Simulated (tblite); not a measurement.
# Run report: C2H6BP (charge +1), energy and gradient calculation

C2H6BP, charge +1, multiplicity 2, computed with GFN1-xTB, R-SCC (tblite 0.8.0).

The geometry is that of the parent species in another charge or spin state. The geometry comes from this level: GFN2-xTB.

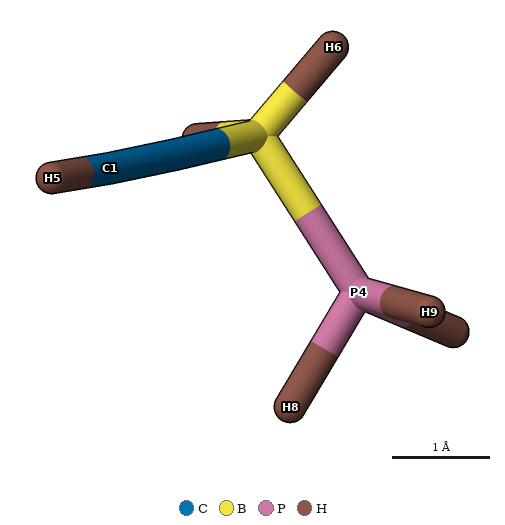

The structure as given in the input (stick view, seen at a tilt; atoms are numbered from 1 in the order of the input). Bond lengths as drawn: B–C 1.56 Å, B–H 1.19 Å, B–P 1.93 Å, C–C 1.20 Å, C–H 1.05 Å and H–P 1.38 to 1.39 Å.

## Input (run.py)
```python
# GFN1-xTB energy and gradient
import json
import numpy as np
from tblite.interface import Calculator

symbols = ["C", "C", "B", "P", "H", "H", "H", "H", "H", "H"]
numbers = np.array([6, 6, 5, 15, 1, 1, 1, 1, 1, 1])
positions = np.array([  # bohr
    [-3.249913, 1.885984, -2.342334],
    [-1.140223, 1.480884, -1.602507],
    [1.608837, 0.987552, -0.672402],
    [0.896977, -1.653510, 1.726548],
    [-5.079055, 2.276459, -3.018837],
    [2.507969, 2.697622, 0.484280],
    [2.963998, 0.103311, -2.238343],
    [-0.344516, -3.764070, 0.814548],
    [-0.807461, -1.089597, 3.624438],
    [2.643368, -2.924635, 3.224610],
])

tb = Calculator("GFN1-xTB", numbers, positions, charge=1, uhf=1)
tb.set("accuracy", 0.1)
result = tb.singlepoint()

print(f"Energy: {result.get('energy') * 627.5095:.8f} kcal/mol")
eps = np.atleast_2d(result.get("orbital-energies")) * 27.211386
occ = np.atleast_2d(result.get("orbital-occupations"))
filled = occ.sum(axis=0) if eps.shape[0] == 1 else occ[0]
homo = np.nonzero(filled > 0.5)[0].max()
print(f"HOMO {eps[0, homo]:.4f} eV")
if homo + 1 < eps.shape[1]:
    print(f"LUMO {eps[0, homo + 1]:.4f} eV, gap {eps[0, homo + 1] - eps[0, homo]:.4f} eV")
mu = result.get("dipole") * 2.541746
print(f"dipole: {np.linalg.norm(mu):.4f} D, components " + " ".join(f"{c:.4f}" for c in mu))
q = result.get("charges")
g = result.get("gradient")
print("atom     charge      dE/dx        dE/dy        dE/dz   (Eh/bohr)")
for i, s in enumerate(symbols):
    print(f"{s:<2}{i + 1:<3} {q[i]:9.4f} {g[i, 0]:12.7f} {g[i, 1]:12.7f} {g[i, 2]:12.7f}")
print(f"gradient norm {np.linalg.norm(g):.6f} Eh/bohr")
out = {k: np.asarray(result.get(k)).tolist() for k in ("energy", "gradient", "charges", "dipole", "orbital-energies", "orbital-occupations")}
out.update(symbols=symbols, positions=(positions * 0.529177210903).tolist())
json.dump(out, open("results.json", "w"))
```

Launched with:
```bash
python run.py
```

## What the program printed
```
------------------------------------------------------------
  cycle        total energy    energy error   density error
------------------------------------------------------------
      1     -10.86607597593  -1.1071591E+01   4.8324644E-01
      2     -10.87151368043  -5.4377045E-03   2.8931307E-01
      3     -10.85810914843   1.3404532E-02   8.6099367E-02
      4     -10.87308958307  -1.4980435E-02   1.7533549E-02
      5     -10.87423157800  -1.1419949E-03   4.7259595E-03
      6     -10.87422640241   5.1755947E-06   3.2781917E-03
      7     -10.87426393496  -3.7532553E-05   9.2583627E-04
      8     -10.87426604825  -2.1132873E-06   3.0915074E-04
      9     -10.87426619053  -1.4228312E-07   1.6904094E-04
     10     -10.87426623731  -4.6772703E-08   4.2587640E-06
     11     -10.87426623734  -3.6507686E-11   1.4863225E-06
------------------------------------------------------------

 total:                                   0.013 sec
Energy: -6823.70536946 kcal/mol
HOMO -17.6507 eV
LUMO -11.9280 eV, gap 5.7226 eV
dipole: 1.2105 D, components -0.3648 -0.8644 0.7649
atom     charge      dE/dx        dE/dy        dE/dz   (Eh/bohr)
C 1      0.0983    0.0351358   -0.0076188    0.0131081
C 2     -0.0088   -0.0613935    0.0049334   -0.0149529
B 3      0.1604    0.0330407    0.0015373    0.0040593
P 4      0.0353    0.0064302    0.0294409   -0.0268672
H 5      0.1308    0.0081435   -0.0012630    0.0025852
H 6      0.0851   -0.0080564   -0.0062338    0.0050600
H 7      0.0850   -0.0079575   -0.0066995    0.0045743
H 8      0.1344   -0.0025694   -0.0050281    0.0018794
H 9      0.1345   -0.0029181   -0.0026244    0.0043922
H 10     0.1451    0.0001446   -0.0064442    0.0061615
gradient norm 0.093299 Eh/bohr
```

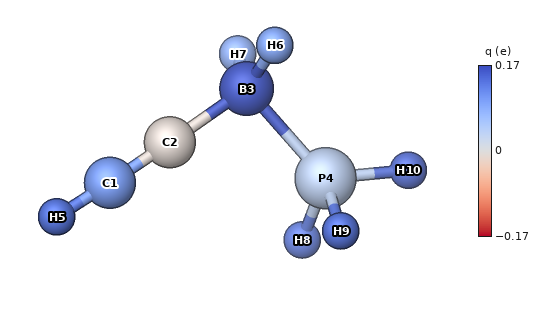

Mulliken charges, as the colour of each atom (ball-and-stick view, seen at a tilt; atoms are numbered from 1 in the order of the input). By element: C −0.01 to +0.10, B +0.16, P +0.04 and H +0.08 to +0.15 e.

## Summary

```json
{"quantity": "outcome", "value": "converged"}
{"quantity": "total energy", "value": "−10.874266 hartree"}
{"quantity": "basis functions", "value": "33"}
{"quantity": "largest force", "value": "3.259 eV/Å"}
{"quantity": "hardware", "value": "1 thread of Intel Xeon @ 2.50GHz (Skylake/Cascade Lake), 189 GiB of memory available, shared host"}
{"quantity": "peak memory", "value": "0.068 GiB"}
```

## Notes

The record of the run, not the program, notes: no spin polarisation.

Time and hardware: the tblite run behind this (10 atoms in its input) took 0.37 s (wall time) on one thread of Intel Xeon at 2.5 GHz (Skylake/Cascade Lake). The machine was shared, so the time is rough.
